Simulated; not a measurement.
# interstitial N in Si: molecular dynamics, part 2 of 3

The plan is to see whether the interstitial stays in its void or moves on. The start is relaxed first. Runs: 150 steps of 1.5 fs under a Langevin thermostat at 1500 K; 70 steps of 1 fs under a Nosé-Hoover thermostat at 2100 K. The host cell (diamond) has 16 atoms; the extra atom is the last.

DFT PBE, plane waves, PAW, scalar-relativistic, collinear spin.

## Step 5: The log goes on: dynamics from the start

The log, continued (excerpt; [...] marks lines left out):

```text
md step    10: t =    15.00 fs  T =   540.0 K  F+E_penalty+E_count = -10552.49199886 eV  E_kin = 1.186679 eV  (6 SCF iters)
[...]
md step    28: t =    42.00 fs  T =  1044.1 K  F+E_penalty+E_count = -10552.69400362 eV  E_kin = 2.294315 eV  (7 SCF iters)
[...]
md step    46: t =    69.00 fs  T =   924.3 K  F+E_penalty+E_count = -10551.91271068 eV  E_kin = 2.031166 eV  (6 SCF iters)
[...]
  atom   3  Si    -0.11240483     0.22368796    -0.57540358
  atom   4  Si    -0.38994853    -0.47909314     0.31455940
  atom   5  Si     0.23632600    -0.94225581    -0.13108950
  atom   6  Si     0.20362070    -3.33153154    -0.56627998
  atom   7  Si     2.05854064     1.17342682    -1.67116171
  atom   8  Si     0.12134550     0.13920761    -0.40117172
[...]
--- MD trajectory: 150 steps, t = 0.0 → 225.0 fs ---
  final state: T = 980.7 K   F+E_penalty+E_count = -10551.53829968 eV   E_kin = 2.154941 eV
```

Wall time 14 min (1 thread of Arm Neoverse V2, shared host); peak memory 0.62 GiB.

## Step 6: What the atoms did

The trajectory, every 6 steps (energies from step 0); msd is the mean square displacement from the start, the centre of mass held:

| time (fs) | T (K) | potential energy change (meV/atom) | msd N (Å²) | msd Si (Å²) |
| --- | --- | --- | --- | --- |
| 0.0 | 1412 | 0.0 | 0.000 | 0.000 |
| 9.0 | 808 | 52.1 | 0.002 | 0.008 |
| 18.0 | 500 | 108.8 | 0.011 | 0.023 |
| 27.0 | 756 | 87.0 | 0.025 | 0.032 |
| 36.0 | 1140 | 65.2 | 0.038 | 0.042 |
| 45.0 | 1021 | 100.8 | 0.050 | 0.060 |
| 54.0 | 770 | 133.3 | 0.090 | 0.081 |
| 63.0 | 843 | 144.4 | 0.130 | 0.100 |
| 72.0 | 959 | 126.0 | 0.134 | 0.114 |
| 81.0 | 1089 | 129.8 | 0.154 | 0.127 |
| 90.0 | 1155 | 151.6 | 0.214 | 0.138 |
| 99.0 | 1084 | 173.7 | 0.302 | 0.145 |
| 108.0 | 968 | 173.4 | 0.320 | 0.147 |
| 117.0 | 1085 | 171.7 | 0.279 | 0.145 |
| 126.0 | 1005 | 169.6 | 0.225 | 0.138 |
| 135.0 | 1254 | 136.2 | 0.190 | 0.130 |
| 144.0 | 1530 | 108.7 | 0.141 | 0.121 |
| 153.0 | 1350 | 122.1 | 0.102 | 0.112 |
| 162.0 | 1004 | 155.0 | 0.090 | 0.105 |
| 171.0 | 1202 | 156.8 | 0.109 | 0.095 |
| 180.0 | 1383 | 133.5 | 0.129 | 0.086 |
| 189.0 | 1408 | 119.5 | 0.121 | 0.087 |
| 198.0 | 1360 | 115.1 | 0.083 | 0.098 |
| 207.0 | 1234 | 122.3 | 0.062 | 0.117 |
| 216.0 | 1010 | 136.9 | 0.075 | 0.139 |
| 225.0 | 981 | 154.1 | 0.112 | 0.158 |

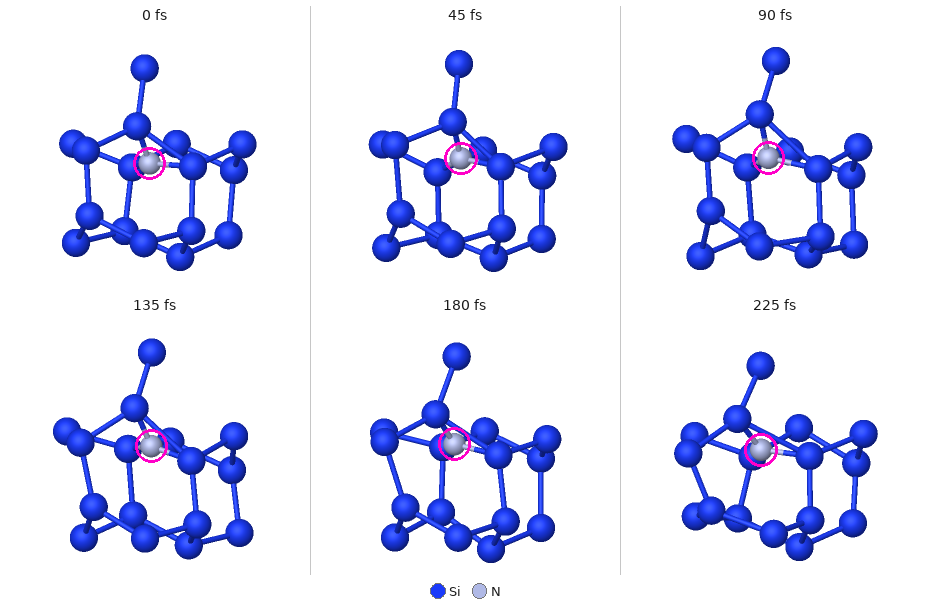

The system at six times, viewed from a free direction. Each atom of the cell is drawn once, at one copy chosen for all pictures, so bonds across the cell's faces may be missing. Atoms are followed across the cell's faces. Sticks are the contacts of the first frame, kept unless stretched by 40 %.

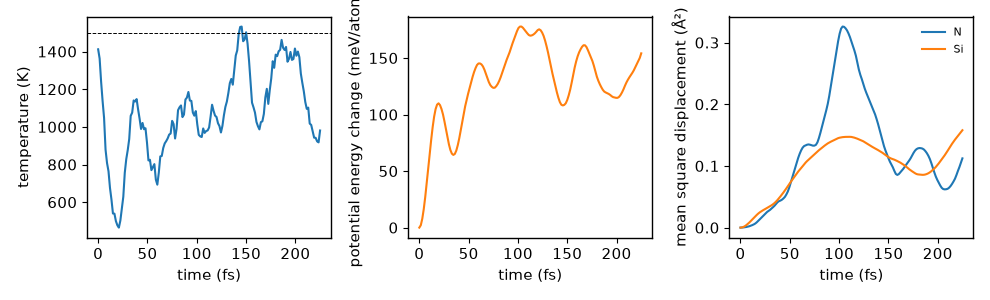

Traces against time; each panel has its own scale. The dashed line is the set temperature.

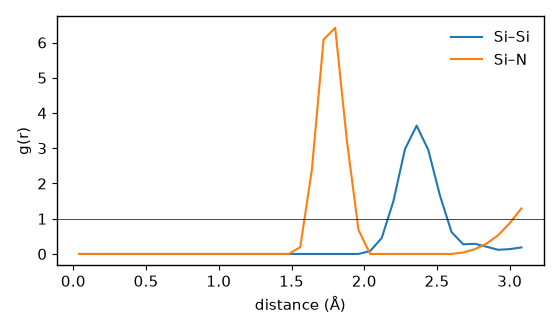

Pair distribution functions over the second half of the run, in bins of 0.08 Å, lightly smoothed, out to 3.1 Å.

First peaks of g(r) that rise above 1 (not always the tallest), and, where a minimum follows, the mean number of second-named atoms round a first-named one up to the next minimum:

| pair | peak (Å) | height | minimum (Å) | neighbours |
| --- | --- | --- | --- | --- |
| Si–Si | 2.36 | 3.6 | - | - |
| Si–N | 1.80 | 6.4 | 2.04 | 0.2 |

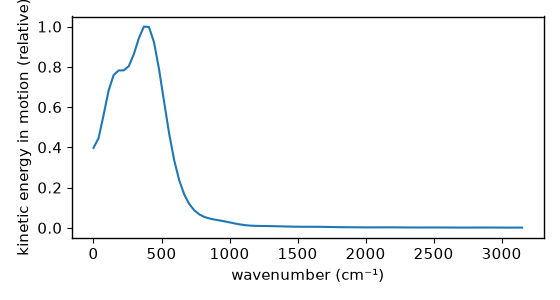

Power spectrum of the mass-weighted velocities; a run of 225 fs resolves no finer than about 300 cm⁻¹.

Maxima of the velocity power spectrum (cm⁻¹, relative height; resolution about 300 cm⁻¹): 370 (100).

## Step 7: Positions and forces

Extended XYZ, with forces in eV/Å:

```xyz
17
Lattice="0.000 5.430 5.430 5.430 0.000 5.430 5.430 5.430 0.000" Properties=species:S:1:pos:R:3:forces:R:3 pbc="T T T" time_fs=37.5 T=1134 dE=1.1585
Si    0.132   -0.147    0.075   -0.289    0.276    0.182
Si    1.342    1.277    1.486   -0.112    0.012    0.585
Si    2.835    2.448    0.135   -0.148    1.264    1.313
Si    4.247    3.924    1.506   -0.808    0.062   -1.193
Si    2.593   -0.077    3.031   -0.283    0.609   -0.251
Si    4.020    1.287    4.324    0.414   -1.085    0.045
Si    5.360    2.591    2.991    0.752   -0.127   -0.488
Si    6.650    3.990    4.323    0.067   -0.369    0.292
Si    0.307    2.941    2.788    0.392   -0.460    0.158
Si    1.794    4.164    4.267   -0.925    0.692   -1.468
Si    2.716    5.441    2.354   -0.404    0.137    0.927
Si    3.729    7.310    3.497    0.263   -0.114   -2.256
Si    2.762    2.638    5.652   -0.479   -0.061    1.019
Si    3.965    3.989    7.212    0.214    0.220   -0.919
Si    4.901    5.249    5.445    1.318    0.435    1.477
Si    6.476    6.766    6.741    0.144   -0.956   -0.237
N     3.894    6.568    4.997   -0.115   -0.532    0.814
17
Lattice="0.000 5.430 5.430 5.430 0.000 5.430 5.430 5.430 0.000" Properties=species:S:1:pos:R:3:forces:R:3 pbc="T T T" time_fs=75.0 T=1032 dE=2.1014
Si    0.285   -0.307    0.271   -0.548    1.643   -0.615
Si    1.216    1.469    1.689    0.630   -2.919   -0.805
Si    2.691    2.484    0.308    1.071    0.050   -1.208
Si    4.184    3.850    1.478    0.082   -0.048    0.411
Si    2.675    0.105    3.041   -0.283   -0.219    0.821
Si    4.128    1.307    4.526    0.347   -0.790   -0.166
Si    5.533    2.442    2.918   -1.284    0.340    0.440
Si    6.765    3.873    4.221    0.461    0.829    0.205
Si    0.426    3.092    2.877   -0.758    1.046    0.672
Si    1.941    4.196    4.224   -0.538   -0.220    1.514
Si    2.767    5.501    2.466    0.954   -0.695    0.082
Si    3.834    7.465    3.235   -0.515   -1.141    1.946
Si    2.644    2.518    5.958    0.906    0.804   -1.093
Si    4.069    4.104    7.239   -0.865    0.080   -0.474
Si    4.888    5.420    5.558   -0.240   -0.352   -1.700
Si    6.447    6.420    6.808    0.594    1.006    0.270
N     3.763    6.663    4.930   -0.014    0.585   -0.301
17
Lattice="0.000 5.430 5.430 5.430 0.000 5.430 5.430 5.430 0.000" Properties=species:S:1:pos:R:3:forces:R:3 pbc="T T T" time_fs=112.5 T=997 dE=2.8858
Si    0.212   -0.161    0.215    0.808   -1.039    1.655
Si    1.207    1.183    1.877    1.237    1.196   -0.174
Si    2.810    2.477    0.296   -0.657    0.019    0.708
Si    4.446    3.659    1.527   -0.724    0.391   -0.780
Si    2.865    0.121    3.304   -0.717    0.654   -2.103
Si    4.158    1.203    4.749    0.035    2.014   -0.533
Si    5.435    2.420    3.143    1.946   -0.445   -0.408
Si    7.069    3.955    4.111   -1.685   -2.391    1.492
Si    0.459    3.149    2.970   -0.688   -0.362   -0.702
Si    1.900    4.186    4.499   -0.059    0.489   -1.506
Si    3.094    5.157    2.637   -1.147    0.808   -0.281
Si    3.945    7.312    3.260    0.009   -0.226    0.089
Si    2.791    2.679    5.938   -0.014   -0.665    0.734
Si    3.999    4.190    7.251    1.664    0.104   -0.678
Si    5.080    5.469    5.243   -0.266    0.099    1.424
Si    6.776    6.482    6.872   -0.851   -0.128    0.513
N     3.676    6.643    4.870    1.109   -0.515    0.551
17
Lattice="0.000 5.430 5.430 5.430 0.000 5.430 5.430 5.430 0.000" Properties=species:S:1:pos:R:3:forces:R:3 pbc="T T T" time_fs=150.0 T=1502 dE=1.9195
Si    0.221   -0.138    0.508    0.434    0.797   -1.138
Si    1.602    1.327    1.841   -1.805   -1.091    0.915
Si    2.902    2.245    0.342    1.907    1.209    0.042
Si    4.543    3.532    1.528   -1.035    0.643    0.830
Si    2.895   -0.065    3.164    0.970    0.241    0.914
Si    4.263    1.436    4.674   -0.348   -1.514   -0.117
Si    5.804    2.363    3.189   -0.688   -0.120   -0.684
Si    7.111    3.708    4.481    0.106    1.354   -0.958
Si    0.321    3.079    2.807    0.888   -0.768    0.704
Si    1.755    4.161    4.404   -0.630   -0.084    0.462
Si    2.945    5.101    2.577    0.622   -1.041    0.046
Si    4.058    6.973    3.317   -0.124    0.603    0.596
Si    2.891    2.795    6.043    0.092   -0.131   -0.688
Si    4.425    4.405    6.988   -1.835   -1.258    1.320
Si    5.430    5.542    5.444    0.825    0.504   -0.802
Si    6.880    6.485    6.979    0.221    1.079   -0.224
N     4.084    6.625    5.055    0.402   -0.422   -1.218
17
Lattice="0.000 5.430 5.430 5.430 0.000 5.430 5.430 5.430 0.000" Properties=species:S:1:pos:R:3:forces:R:3 pbc="T T T" time_fs=187.5 T=1420 dE=2.0455
Si    0.231   -0.067    0.424   -0.081    0.693    1.248
Si    1.767    1.167    1.887    0.483   -0.850   -0.763
Si    3.269    2.261    0.314   -0.208   -0.627    0.045
Si    4.538    3.646    1.663    0.880    0.219   -0.460
Si    3.133   -0.344    3.315   -0.691    1.448   -1.097
Si    4.369    1.192    4.415    0.199    2.042    0.742
Si    6.035    2.514    3.109   -1.380   -0.432    0.646
Si    7.150    3.927    4.604    0.043   -1.205    0.400
Si    0.428    2.694    2.912   -0.351    1.299   -0.101
Si    1.563    4.301    4.406    0.624   -1.734   -1.579
Si    2.764    4.909    2.336   -0.221    0.202    1.417
Si    4.095    6.655    3.340   -0.419    0.350   -0.802
Si    2.852    2.900    5.781    2.548    0.599   -1.535
Si    4.402    4.181    7.130    1.184   -1.236   -0.969
Si    5.750    5.561    5.643   -0.910   -0.700    1.026
Si    7.204    6.801    6.911   -0.973   -0.505    0.778
N     4.355    6.376    4.982   -0.728    0.437    1.004
17
Lattice="0.000 5.430 5.430 5.430 0.000 5.430 5.430 5.430 0.000" Properties=species:S:1:pos:R:3:forces:R:3 pbc="T T T" time_fs=225.0 T=981 dE=2.6204
Si    0.344    0.152    0.509    0.334   -0.859   -0.426
Si    2.011    1.009    1.877   -0.654    0.833    0.426
Si    3.423    2.196    0.475   -0.112    0.224   -0.575
Si    4.645    3.887    1.697   -0.390   -0.479    0.315
Si    3.241   -0.347    3.280    0.236   -0.942   -0.131
Si    4.455    1.373    4.426    0.204   -3.332   -0.566
Si    5.857    2.571    3.256    2.058    1.173   -1.671
Si    7.250    3.797    4.772    0.121    0.139   -0.401
Si    0.444    2.397    3.080    0.435   -0.431   -0.690
Si    1.503    4.096    4.357   -0.400   -0.323    1.189
Si    2.499    4.612    2.424    0.435    1.122   -1.429
Si    3.956    6.410    3.237    0.128   -0.399    0.611
Si    3.337    2.966    5.273   -2.212    1.074    2.472
Si    4.630    3.691    7.092   -0.899    1.258    0.822
Si    5.634    5.365    5.890    0.546    0.769   -0.836
Si    7.264    6.884    6.957   -0.084   -0.201    0.302
N     4.185    6.214    5.002    0.254    0.373    0.589
```

Reading of run 1. Against a set 1500 K the second half averages 1212 K with a spread of 178 K (in equilibrium 17 atoms would scatter by about 297 K, over a far longer run); 138 meV/atom has gone into potential energy, and a thermostat that acts over some 200 fs has not made it up in 225 fs. The farthest move is 0.83 Å against a mean nearest distance of 2.3 Å: a large displacement, and the run is too short to tell whether atoms leave their places. The interstitial N17 strays up to 0.59 Å from where this run began and ends 0.35 Å from it (the host's drift taken out), so it has kept its site.

## Step 8: Run 2

70 steps of 1 fs under a Nosé-Hoover thermostat at 2100 K, starting from the last frame of an earlier run, with new velocities.

Contents of input.yaml:

```yaml
accuracy: low
crystal:
  lattice:
    - [0.0, 5.43, 5.43]
    - [5.43, 0.0, 5.43]
    - [5.43, 5.43, 0.0]
  atoms:
    - { symbol: Si, position: [0.02929829, 0.06449295, -0.00121049] }
    - { symbol: Si, position: [0.08060209, 0.26512352, 0.10518995] }
    - { symbol: Si, position: [-0.06922953, 0.1566828, 0.47368793] }
    - { symbol: Si, position: [0.08648092, 0.2261339, 0.62936725] }
    - { symbol: Si, position: [-0.02829962, 0.63243711, -0.03559525] }
    - { symbol: Si, position: [0.12375052, 0.69145133, 0.12900373] }
    - { symbol: Si, position: [-0.00279632, 0.60241121, 0.4762958] }
    - { symbol: Si, position: [0.12150089, 0.75736199, 0.57779307] }
    - { symbol: Si, position: [0.46346642, 0.10381393, -0.02197673] }
    - { symbol: Si, position: [0.63990898, 0.16248112, 0.11432074] }
    - { symbol: Si, position: [0.41776516, 0.0287218, 0.43159957] }
    - { symbol: Si, position: [0.52404116, 0.07214659, 0.65636844] }
    - { symbol: Si, position: [0.45131312, 0.51969466, 0.09495246] }
    - { symbol: Si, position: [0.56659472, 0.73957664, 0.11315376] }
    - { symbol: Si, position: [0.51759175, 0.56721876, 0.47037731] }
    - { symbol: Si, position: [0.60563339, 0.67562567, 0.66209421] }
    - { symbol: "N", position: [0.64750557, 0.27375403, 0.49694957], spin: 1.0 }
magnetization:
  spin_polarized: true
basis:
  ecutwfc: 420.0
kpoints:
  mp_grid: { grid: [2, 2, 2] }
hamiltonian:
  xc: pbe
  pseudopotentials: { kind: paw, paw: { folder: soft_1 } }
scf:
  occupations: { method: fermi_dirac, width: 0.05 }
  lower_state_search: "off"
  convergence: { dr2_threshold: 0.01 }
  max_iter: 59
md:
  timestep: 1
  n_steps: 70
  ensemble: nvt_nose_hoover
  temperature: 2100.0
  initial_velocities: maxwell_boltzmann
  seed: 37464
  nose_hoover: { tau: 50.0, chain_length: 1 }
```

On the command line:

```sh
$ dft run input.yaml --threads 1 --pin off --max-ram 3072MiB --backend cpu --events-out ev --progress --plain --runs-dir out
```

Standard output (excerpt; [...] marks lines left out):

```text
Warning: md: disabling space-group detection — thermal motion breaks the input geometry's symmetry, so no spatial operation reduces the k-mesh or symmetrises the density; time reversal is kept, so that k and −k are solved as one point where they differ and the mesh holds both, and exact [...]
Warning: scf.convergence.dr2_threshold = 1e-2 eV is looser than this run's default, which is 1e-7 eV or tighter. The error in the forces grows as the threshold's square root, so leave the key out unless less accurate forces are enough
Warning: RAYON_NUM_THREADS=1 ignored (pool sized by the plan → 1); use --threads N
[...]
[... 4 set-up lines as earlier in the session ...]
[...]
spin-set hold released at iteration 7 (site moments contracting): the magnetisation degrees of freedom join the quasi-Newton model from the next iteration; the mixer history was flushed
[...]
SCF iter  16: F=-10551.538300 eV  HF=-10551.538300 eV  |F-HF|=7.46e-11  |Δ(HF+E_count)|=   1.18e-9  Δρ=1.06e-7 (↑1.06e-7 ↓9.50e-8)  dr2=6.06e-12  dr2_m=2.90e-11  M=0.000 μB ∫|m|=0.000 μB  ethr=1.00e-12  ⟨swp⟩=1.0  Hψ=2178  notcnv=0
WARN: the starting moments were not kept: the SCF closed with an absolute magnetisation of 7.4e-5 μB, where they sum to 1 μB in size (1 site). That is at most 0.1 of that sum. Measured as dr2_m measures the in/out step, that magnetisation stands 1.8e-10 eV from none, at or under the [...]
md step     0: t =     0.00 fs  T =  2100.0 K  F+E_penalty+E_count = -10551.53829963 eV  E_kin = 4.343136 eV  conserved = -10547.19516366 eV  (16 SCF iters)
[...]
Starting moments: Σ|m| = 1 μB on 1 of 17 sites; this step starts from the density that it was given
```

## Step 9: The output, continued: dynamics from the last frame of the run before

The log, continued (excerpt; [...] marks lines left out):

```text
[...]
spin=Collinear: Kerker preconditioning applied to the charge; magnetization (m = ρ↑ − ρ↓) channel mixes plain (no charge-response kernel on spin).
[...]
md step     1: t =     1.00 fs  T =  2110.4 K  F+E_penalty+E_count = -10551.55980243 eV  E_kin = 4.364558 eV  conserved = -10547.19524234 eV  (7 SCF iters)
[...]
  atom   4  Si     0.41683568    -0.00585997     1.06388550
  atom   5  Si     0.28117296     1.10247303    -0.28233471
  atom   6  Si    -0.51596802    -0.44809391     0.86481142
  atom   7  Si     1.07476902     1.35179652    -1.46337762
  atom   8  Si    -1.76152103    -0.58055767    -2.74912131
[...]
--- MD trajectory: 70 steps, t = 0.0 → 70.0 fs ---
  final state: T = 1457.6 K   F+E_penalty+E_count = -10548.99099540 eV   E_kin = 3.014459 eV
  conserved energy: peak-to-peak 2.991e-3 eV (1.760e-4 eV/atom) over 70.0 fs
```

Run time: 19 min. Hardware: 1 thread of Arm Neoverse V2, shared host; peak memory 0.65 GiB.

## Step 10: Frames and traces

The trajectory, every 6 steps (energies from step 0); msd is the mean square displacement from the start, the centre of mass held:

| time (fs) | T (K) | potential energy change (meV/atom) | conserved energy change (meV/atom) | msd Si (Å²) | msd N (Å²) |
| --- | --- | --- | --- | --- | --- |
| 0.0 | 2100 | 0.0 | 0.00 | 0.000 | 0.000 |
| 6.0 | 2056 | 5.4 | -0.03 | 0.007 | 0.004 |
| 12.0 | 1742 | 43.8 | 0.04 | 0.025 | 0.014 |
| 18.0 | 1446 | 81.0 | 0.12 | 0.049 | 0.028 |
| 24.0 | 1471 | 80.3 | 0.05 | 0.075 | 0.044 |
| 30.0 | 1563 | 73.4 | 0.01 | 0.102 | 0.057 |
| 36.0 | 1537 | 82.3 | 0.08 | 0.130 | 0.062 |
| 42.0 | 1564 | 86.3 | 0.09 | 0.157 | 0.057 |
| 48.0 | 1683 | 80.7 | 0.04 | 0.183 | 0.045 |
| 54.0 | 1706 | 88.4 | 0.03 | 0.209 | 0.033 |
| 60.0 | 1546 | 119.3 | 0.08 | 0.234 | 0.029 |
| 66.0 | 1406 | 147.8 | 0.15 | 0.257 | 0.041 |
| 70.0 | 1458 | 149.8 | 0.14 | 0.270 | 0.064 |

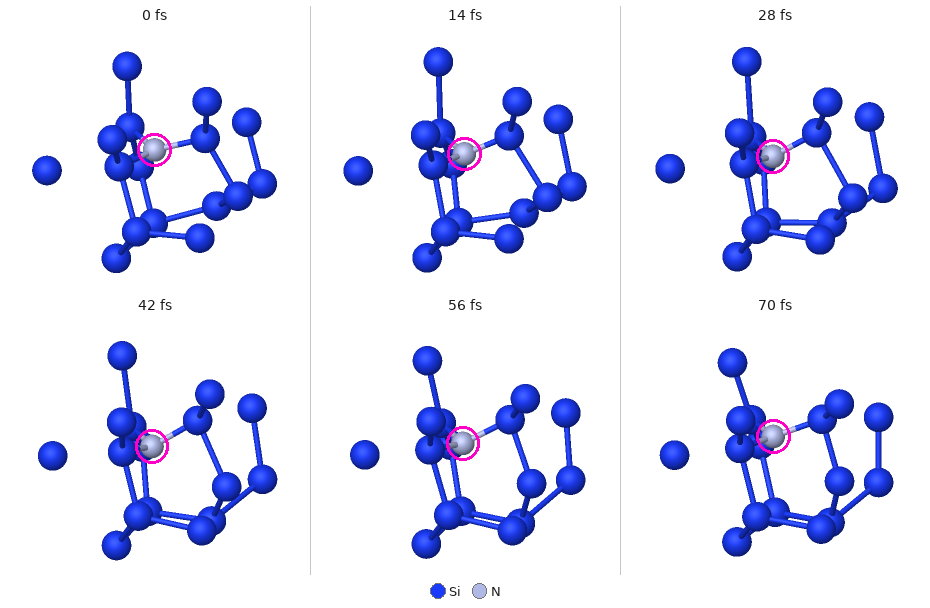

Six frames of the run, seen slightly off an axis. Each atom of the cell is drawn once, at one copy chosen for all pictures, so bonds across the cell's faces may be missing. Atoms are followed across the cell's faces. Sticks are the contacts of the first frame, kept unless stretched by 40 %.

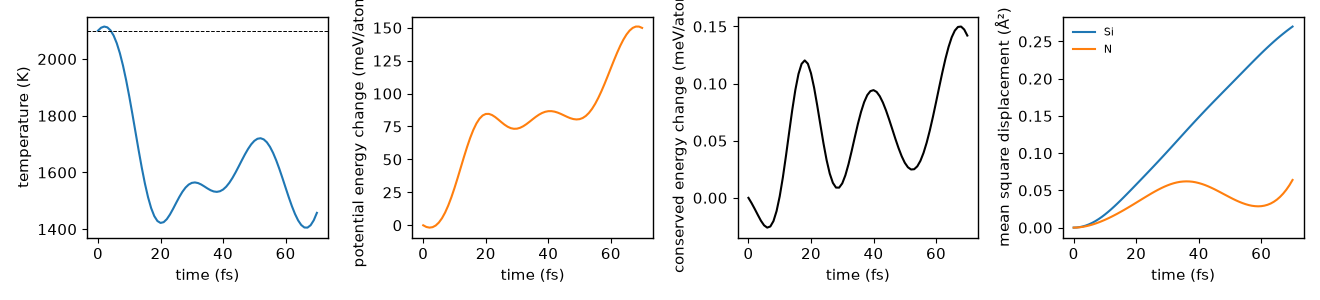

Traces against time; each panel has its own scale. The dashed line is the set temperature.

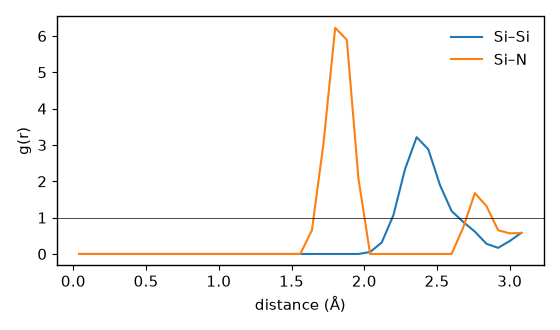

Pair distribution functions over the second half of the run, in bins of 0.08 Å, lightly smoothed, out to 3.1 Å.

First peaks of g(r) that rise above 1 (not always the tallest), and, where a minimum follows, the mean number of second-named atoms round a first-named one up to the next minimum:

| pair | peak (Å) | height | minimum (Å) | neighbours |
| --- | --- | --- | --- | --- |
| Si–Si | 2.36 | 3.2 | - | - |
| Si–N | 1.80 | 6.2 | 2.04 | 0.2 |

(Part 2 of 3 ends here.)
